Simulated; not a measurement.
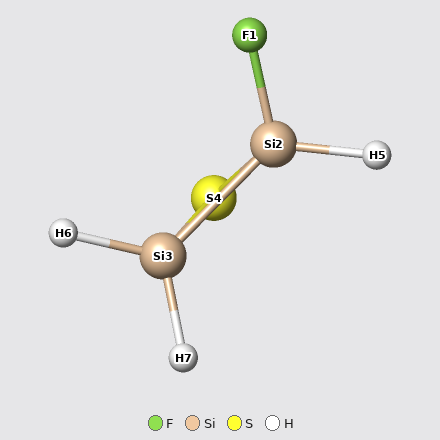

The system is FH₃SSi₂ (SMILES F[SiH]1[SiH2]S1) with the probe H; the picture shows it without the atoms that are moved over the map. The probe is moved over a plane parallel to the molecule's main plane, 3.70 Å above it. The first coordinate is: x of the probe's H atom; the second: y of the probe's H atom. Nothing is relaxed (molecule and probe rigid). Grid: 21 × 17 points. Points are written as (first, second). Energies are in kJ/mol, from molecule and probe far apart, each relaxed in its own basis (no counterpoise correction). All numbers below come from UKS PBE-D4/def2-SVP.

Range: x of the probe's H atom from −3.90 to 3.90 Å; y of the probe's H atom from −3.12 to 3.12 Å.

What landscape does the calculation give?

The lowest grid point is at (−1.56 Å, 0.00 Å) [nearest 1 H at 3.07 Å], −2.78 kJ/mol from molecule and probe far apart, each relaxed in its own basis (no counterpoise correction). The highest grid point, (0.78 Å, 0.39 Å) [nearest 1 H at 1.80 Å], lies 4.89 kJ/mol above the lowest. Fitted over the points near the minimum, the curvatures are about 0.0043 and 0.032 eV/Å² along the soft and the stiff direction.

```csv
"y of the probe's H atom ↓, x of the probe's H atom →",−3.90,−3.12,−2.34,−1.56,−0.78,0.00,0.78,1.56,2.34,3.12,3.90
3.12,−0.65,−0.85,−1.00,−1.16,−1.26,−1.26,−1.15,−0.96,−0.72,−0.48,−0.29
2.34,−0.86,−1.10,−1.32,−1.67,−1.98,−1.96,−1.69,−1.44,−1.15,−0.80,−0.46
1.56,−0.98,−1.28,−1.62,−2.21,−2.49,−1.73,−0.80,−0.85,−1.23,−1.11,−0.68
0.78,−1.02,−1.45,−2.00,−2.66,−2.23,0.20,1.65,0.73,−0.68,−1.22,−0.88
0.00,−0.96,−1.51,−2.20,−2.78,−1.77,1.30,1.76,0.50,−0.51,−1.23,−0.95
−0.78,−0.81,−1.37,−2.04,−2.60,−1.99,0.21,0.73,−0.08,−0.81,−1.24,−0.89
−1.56,−0.63,−1.11,−1.68,−2.20,−2.28,−1.40,−0.63,−0.78,−1.17,−1.13,−0.72
−2.34,−0.45,−0.80,−1.25,−1.63,−1.89,−1.81,−1.50,−1.30,−1.14,−0.84,−0.49
−3.12,−0.31,−0.51,−0.78,−1.05,−1.20,−1.23,−1.13,−0.96,−0.73,−0.50,−0.30
```

The table holds every second grid line.

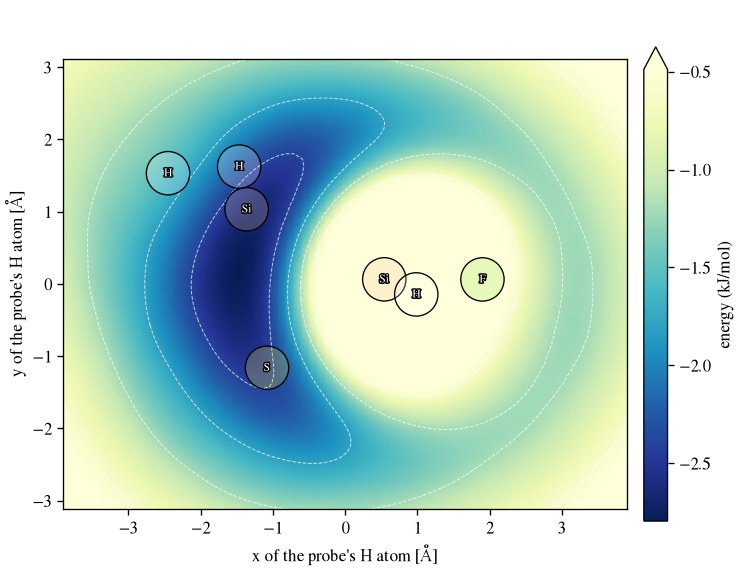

In the figure: a smooth colour map with a few white contour lines, labelled circles for the molecule's atoms, projected on the plane, one colour for all values above the top of the scale. Between grid points the surface is interpolated.

The whole map (357 points run) took 53 min on 1 thread of Arm Neoverse N1, with other jobs on the host.
